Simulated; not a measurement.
# Single-point calculation, with input and output: Ta

The run: single-point calculation of Ta (P-3m1, 8 atoms in the cell). Method and program: DFT PBE, scalar-relativistic, plane waves, PAW, no spin polarisation.

The structure was built on a prototype by a generator; it need not be a known phase. It belongs to a series of runs on one base structure; here: stacking ABACBCAC, relaxed, on a denser mesh.

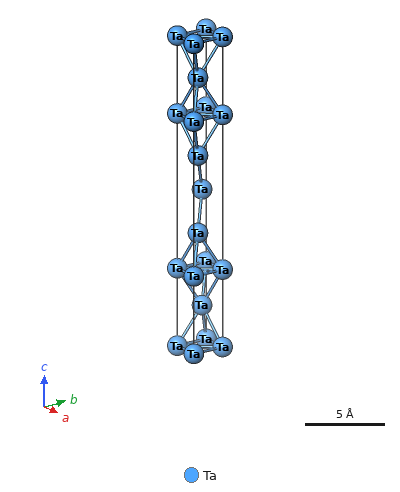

*The structure (ball-and-stick view of the cell of the calculation, seen slightly off an axis).*

Near neighbours in the crystal (not all of them lie inside the picture): Ta has 12 Ta at 2.93 to 3.05 Å.

## Input
```yaml
crystal:
  lattice:
    - [2.9296126329, 0.0, 0.0]
    - [-1.4648063165, 2.5371189634, 0.0]
    - [0.0, 0.0, 20.2152826517]
  atoms:
    - { symbol: Ta, position: [0.0, 0.0, 0.0007768386] }
    - { symbol: Ta, position: [0.3333333333, 0.6666666667, 0.1257385279] }
    - { symbol: Ta, position: [0.0, 0.0, 0.250458494] }
    - { symbol: Ta, position: [0.6666666667, 0.3333333333, 0.374541506] }
    - { symbol: Ta, position: [0.3333333333, 0.6666666667, 0.4992614721] }
    - { symbol: Ta, position: [0.6666666667, 0.3333333333, 0.6242231614] }
    - { symbol: Ta, position: [0.0, 0.0, 0.749641429] }
    - { symbol: Ta, position: [0.6666666667, 0.3333333333, 0.875358571] }
basis:
  ecutwfc: 420
kpoints:
  mp_grid: { grid: [30, 30, 6] }
hamiltonian:
  xc: pbe
scf:
  occupations: { method: gaussian, width: 0.1 }
output:
  forces: true
  stress: true
  eigenvalues: true
```

Launch command:
```bash
dft run input.yaml --threads 1 --pin off --max-ram 2560MiB --backend cpu --events-out ev --progress --plain --runs-dir out
```

## Log
```
Engine: dft, x86_64-unknown-linux-gnu
Pseudopotentials: kind: paw
Pseudopotential: Ta, paw, valence charge 13, recommended cutoff 420 eV (normal), Ta.paw
Functional definition: PBE
  parameter kappa = 0.804
  parameter beta = 0.06672455060314922
  exchange = pbe_x(kappa = kappa, mu = beta*pi^2/3)
  correlation = pbe_c(beta = beta)
Crystal: 8 atoms, lattice volume = 150.256 Å³
Basis set: ecut = 420 eV, 2887 PW (Γ), exchange–correlation on 40×40×288 points (8 copies of the dense FFT grid, shifted against one another)
Bands: 63, of which v1, the nominal top of the filled ones, is band 52 counted from 1 (51 counted from 0)
Symmetry: 12 space group operations
Space group: P-3m1 (ITA 164), of the structure as read, at distance tolerance 5.3e-5 Å
k-points: 514 of 5400
Non-local potential: Ta, projectors of the file, l = 0: 3, l = 1: 2, l = 2: 2, l = 3: 1
PAW form: soft (Blöchl's): semilocal exchange-correlation on the pseudo side does not see the compensation charge
PAW one-centre angular grid: Ta, 590 points (default); XC on 64 Gauss nodes
Initial density: superposition of atomic densities (neutral atoms: chi_scale 0, normalization atom), corrected by the library's trained network
Initial wavefunctions: pseudopotential atomic-orbital guess
Functional: x = pbe(κ = 0.804, μ = 0.2195149727645171), c = pbe(β = 0.06672455060314922)
SCF iter   1: F=—  HF=-79455.953852 eV  |F-HF|=—  |Δ(HF+E_count)|=         —  Δρ=4.88e-3  dr2=9.48e-2  ethr=1.77e-3  ⟨swp⟩=6.0  Hψ=128088  notcnv=0
preconditioner: auto → Kerker (q_TF=auto, 2.566 Å⁻¹)  [metal: Δε(μ)=0.002 eV  Ē_g=3.758 eV  σ=0.100 eV  W_gap=0.01  n_scr=46 (ndim 8)  ℏωp=19.2 eV  f_vac=0.000  D(μ)=9.59/eV (n_scr^D=110)]
the mixing steps aren't corrected for partly filled atomic shells, since the memory limit or a GPU had no room for it. The iterations and, of several solutions, the one reached can differ
SCF iter   2: F=—  HF=-79455.948360 eV  |F-HF|=—  |Δ(HF+E_count)|=   5.49e-3  Δρ=2.52e-3  dr2=9.10e-3  ethr=9.12e-5  ⟨swp⟩=1.1  Hψ=37835  notcnv=0  defer=9
SCF iter   3: F=—  HF=-79455.948191 eV  |F-HF|=—  |Δ(HF+E_count)|=   1.69e-4  Δρ=1.34e-3  dr2=2.36e-3  ethr=8.75e-6  ⟨swp⟩=1.1  Hψ=31489  notcnv=0  defer=9
SCF iter   4: F=—  HF=-79455.947954 eV  |F-HF|=—  |Δ(HF+E_count)|=   2.37e-4  Δρ=1.71e-4  dr2=4.40e-4  ethr=2.27e-6  ⟨swp⟩=2.0  Hψ=40238  notcnv=0  defer=9
SCF iter   5: F=—  HF=-79455.947949 eV  |F-HF|=—  |Δ(HF+E_count)|=   5.27e-6  Δρ=7.84e-5  dr2=2.82e-5  ethr=4.23e-7  ⟨swp⟩=1.0  Hψ=31064  notcnv=0  defer=9
SCF iter   6: F=—  HF=-79455.947987 eV  |F-HF|=—  |Δ(HF+E_count)|=   3.85e-5  Δρ=2.17e-5  dr2=2.99e-6  ethr=2.71e-8  ⟨swp⟩=2.0  Hψ=38194  notcnv=0  defer=9
SCF iter   7: F=-79455.947987 eV  HF=-79455.947987 eV  |F-HF|=3.69e-8  |Δ(HF+E_count)|=   1.83e-7  Δρ=3.70e-6  dr2=4.94e-8  ethr=9.62e-11  ⟨swp⟩=9.5  Hψ=124559  notcnv=0
SCF 1 converged in 7 iterations: F = -79455.947987 eV  dr2 = 4.94e-8
  greatest PAW one-centre occupation: 0.999 electrons in one spin orbital (limit 2), on the Ta atom at site 4 (counted from 0), in its partial waves of l = 0
```

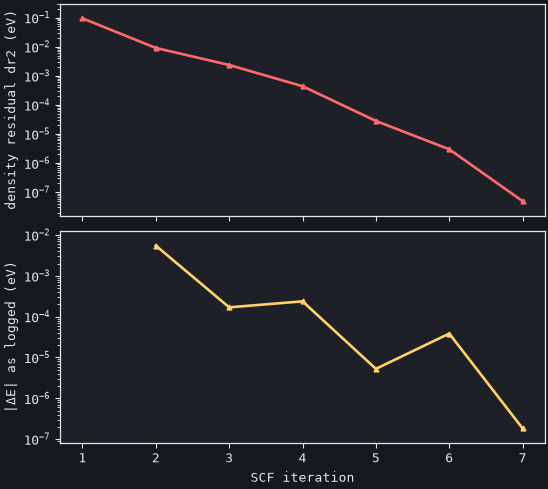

*Convergence of the self-consistent field: density residual dr2 and size of the energy change against the SCF iteration.*

The residual falls at every step.

```
SCF converged after 7 iterations
Free energy (F): -79455.947987 eV
Harris-Foulkes:  -79455.947987 eV  (|F-HF|=3.69e-8)
Internal energy: -79455.899540 eV  (E = F + TS)
E sigma→0 (E₀):  -79455.923764 eV
Entropy (-TS):   -0.048447 eV (-6.056 meV/atom)
Fermi energy:    18.152691 eV
--- Per-component energies (eV) ---
  E_band       = -917.849060
  E_kinetic    = 2919.833022
  E_local      = -4584.252577  (includes V_loc(G=0)·N_el)
  E_nonlocal   = 114.904184
  E_hartree    = 1580.390013
  E_xc         = -1744.594396
  E_vxc        = -1628.193930  (∫ρ·V_xc dr)
  E_paw        = -67171.078022  (= ΣΔE_a)
  E_vpaw       = -900.919056  (= ΣTr[D̂ρ^β])
  E_aug_tail   = 0.001327  (compensation charges beyond the density's cutoff)
  E_ewald      = -10571.103090
  E_smearing   = -0.048447  (= −TS)
  E_closure    = 0.000000  (closes the sum)
  Σ components = -79455.947987   (vs F -79455.947987, Δ=0.00e0)
--- Forces (eV/Å), atoms counted from 1 ---
  atom   1  Ta     0.00000000    -0.00000000    -0.00300696
  atom   2  Ta    -0.00000000    -0.00000000    -0.00237994
  atom   3  Ta    -0.00000000    -0.00000000    -0.00258428
  atom   4  Ta     0.00000000     0.00000000     0.00258428
  atom   5  Ta     0.00000000     0.00000000     0.00237994
  atom   6  Ta    -0.00000000     0.00000000     0.00300696
  atom   7  Ta    -0.00000000    -0.00000000     0.00015501
  atom   8  Ta     0.00000000     0.00000000    -0.00015501
  max |Σ_I F_I| component: 9.83e-18 eV/Å
--- Stress (GPa, compression-positive) ---
        0.020440       0.000000       0.000000
       -0.000000       0.020440       0.000000
        0.000000       0.000000      -0.060590
  P = ⅓ Tr σ = -0.0066 GPa (-0.066 kbar)
--- Band table (eV; the first three rows and the last of 514) ---
  k-point 0: bands = ["-49.4187", "-49.4154", "-49.3921", "-49.3737", "-49.3588", "-49.3441", "-49.3142", "-49.3107", "-16.3737", "-16.2548", "-16.2454", "-15.9432", "-15.9393", "-15.6258", "-15.6135", "-15.4824", "-15.4824", "-15.4798", "-15.4766", "-15.4766", "-15.4503", "-15.4503", "-15.4226", "-15.4226", "-15.4063", "-15.4063", "-15.3809", "-15.3809", "-15.3587", "-15.3587", "-15.3501", "-15.3501", "10.0296", "10.5818", "10.5848", "11.9391", "11.9404", "13.0923", "13.0987", "13.3855", "17.1740", "17.1856", "17.5889", "17.5901", "17.6406", "17.6445", "17.9767", "18.3356", "18.6002", "18.6002", "18.6409", "18.6409", "18.7113", "18.7113", "18.8359", "18.8359", "18.8851", "18.8851", "19.0186", "19.0186", "19.1510", "19.1510", "19.1961"]
  k-point 1: bands = ["-49.4187", "-49.4155", "-49.3920", "-49.3738", "-49.3586", "-49.3442", "-49.3142", "-49.3107", "-16.3701", "-16.2869", "-16.2082", "-15.9985", "-15.8834", "-15.6652", "-15.5795", "-15.4836", "-15.4823", "-15.4823", "-15.4768", "-15.4768", "-15.4501", "-15.4501", "-15.4231", "-15.4231", "-15.4057", "-15.4057", "-15.3812", "-15.3812", "-15.3585", "-15.3585", "-15.3502", "-15.3502", "10.0456", "10.4191", "10.7715", "11.6922", "12.1820", "12.9670", "13.1958", "13.3792", "17.1636", "17.2223", "17.4409", "17.5491", "17.7275", "17.7588", "17.9669", "18.3064", "18.6023", "18.6023", "18.6430", "18.6430", "18.7051", "18.7051", "18.8284", "18.8284", "18.8916", "18.8916", "19.0297", "19.0297", "19.1444", "19.1444", "19.1942"]
  k-point 2: bands = ["-49.4186", "-49.4156", "-49.3919", "-49.3741", "-49.3584", "-49.3443", "-49.3141", "-49.3108", "-16.3595", "-16.3173", "-16.1627", "-16.0537", "-15.8265", "-15.7143", "-15.5469", "-15.4946", "-15.4820", "-15.4820", "-15.4772", "-15.4772", "-15.4497", "-15.4497", "-15.4241", "-15.4241", "-15.4047", "-15.4047", "-15.3819", "-15.3819", "-15.3581", "-15.3581", "-15.3504", "-15.3504", "10.0934", "10.2815", "10.9805", "11.4460", "12.4117", "12.8091", "13.2705", "13.3595", "17.1795", "17.2809", "17.3237", "17.4557", "17.8041", "17.9265", "17.9401", "18.2234", "18.6070", "18.6070", "18.6481", "18.6481", "18.6921", "18.6921", "18.8155", "18.8155", "18.9029", "18.9029", "19.0559", "19.0559", "19.1264", "19.1264", "19.1903"]
  k-point 513: bands = ["-49.3240", "-49.3240", "-49.2857", "-49.2857", "-49.2807", "-49.2807", "-49.2377", "-49.2377", "-16.1929", "-16.1929", "-16.1902", "-16.1897", "-16.1462", "-16.1462", "-16.1355", "-16.1355", "-16.1313", "-16.0836", "-16.0564", "-16.0564", "-16.0258", "-15.9798", "-15.9756", "-15.9756", "-15.7640", "-15.7640", "-15.7048", "-15.7048", "-15.6746", "-15.6635", "-15.6617", "-15.6617", "15.4692", "15.5169", "15.5169", "15.5966", "15.8758", "15.8758", "15.8831", "15.8831", "16.0365", "16.0407", "16.1517", "16.1517", "16.2853", "16.3621", "16.3621", "16.4271", "17.4990", "17.5707", "17.5707", "17.6071", "17.6071", "17.6619", "17.6784", "17.6784", "19.4157", "19.6123", "19.6123", "19.9513", "20.3287", "20.8998", "20.8998"]
```

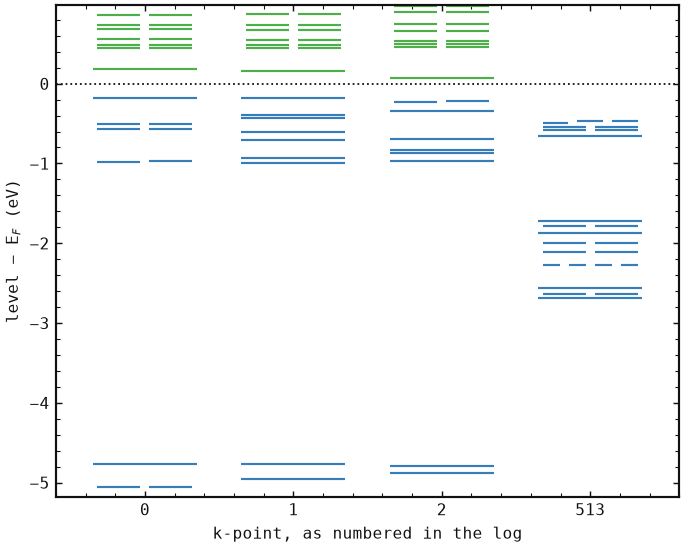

*Kohn–Sham levels near the Fermi level (dotted) at the few k-points that the log prints; levels within 0.02 eV of each other stand side by side.*

The system is metallic on the full mesh.

## Results in brief

```csv
quantity,value
outcome,converged
space group (tolerance 0.01 Å),P-3m1 (164)
electrons treated,104
free energy,−79455.9480 eV
Fermi energy,18.153 eV
gap on the k-point mesh,none (metallic)
pressure,−0.01 GPa
largest force (length of the vector),0.003 eV/Å
hardware,"1 thread of Intel Xeon @ 2.50GHz (Skylake/Cascade Lake), 189 GiB of memory available, shared host"
wall time,7.3 min
peak memory,2.4 GiB
```

## Notes

Spin–orbit coupling is left out, which matters for Ta.
